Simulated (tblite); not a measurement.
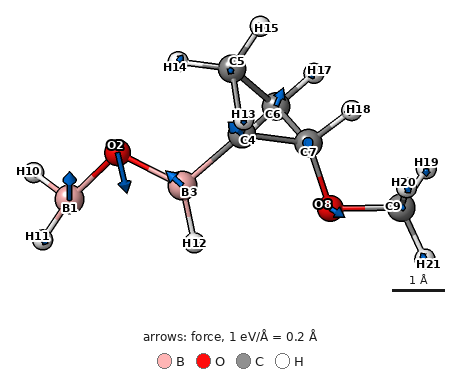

Starting geometry of C₅H₁₂B₂O₂ with the computed forces as blue arrows. The picture is a ball-and-stick view, seen at a tilt.

All numbers below come from GFN2-xTB geometry optimisation, gas phase in tblite 0.8.0. 

> What follows when this structure is relaxed?

It isn't relaxed: the largest force vector, on an O atom, is 4.38 eV/Å. The final displacements have little in common with the starting forces (cosine between the two patterns 0.16). The energy falls by 2.347 eV in 219 geometry steps. The largest move after the best rigid fit is that of an H atom, 2.35 Å. By element the largest moves are H 2.35 Å, O 1.03 Å, B 0.87 Å, C 0.80 Å. Near-neighbour distances that change, for instance: B–O 1.481 → 1.295 Å, B–O 1.455 → 1.295 Å, C–C 1.488 → 1.547 Å, C–O 1.376 → 1.405 Å. Bond angles that change, for instance: B–O–B 112.5° → 175.6°, H–C–H 119.3° → 109.1°, B–C–C 106.6° → 116.0°. Among other motions, torsion angles change about B–C by about 60°, C–O by about 50°.

Cost: the GFN2-xTB geometry optimisation behind this (21 atoms in its input) needed 2.8 s (wall time) on one thread of Intel Xeon at 2.7 GHz, with a peak memory of 0.18 GiB. The host was shared with other jobs.
